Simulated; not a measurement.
# Layer-resolved density of states of three layers of honeycomb SiC

The density of states of three layers of honeycomb SiC, projected onto the atoms of each layer (PBE-D3(BJ), 18 × 18 k-points in the plane). Symbols along the top name the layers, the dashed line is the valence edge. The brightest or darkest 1 % of values share one colour.

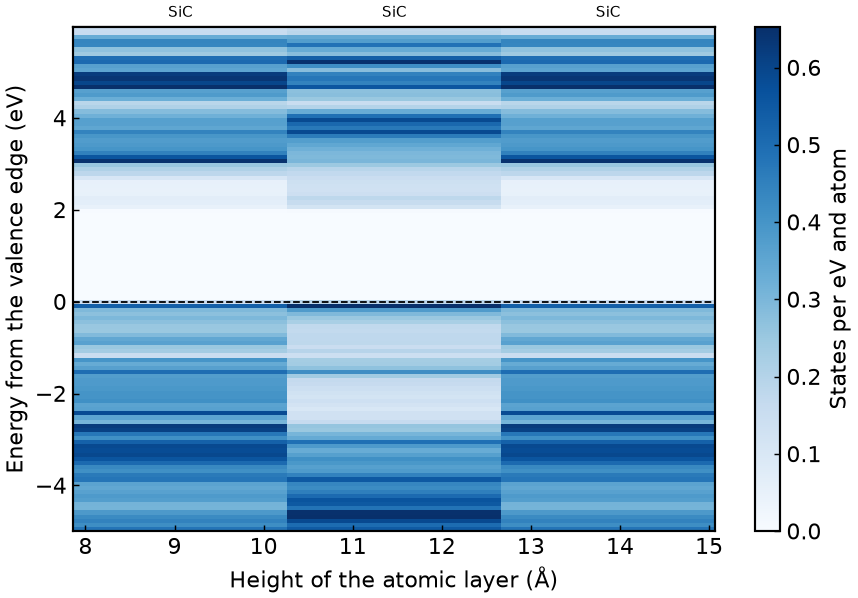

On this mesh of k-points the gap is 2.02 eV, and no layer has states in it. Whether such a sheet can be made isn't tested here.

Values given without a source come from calculations.

Run time: 24 s on 2 threads of Arm Neoverse N1, shared host (SCF, bands and DOS, PBE-D3(BJ), SiC, 6 atoms, k-mesh 18×18×1, cutoff 420 eV).
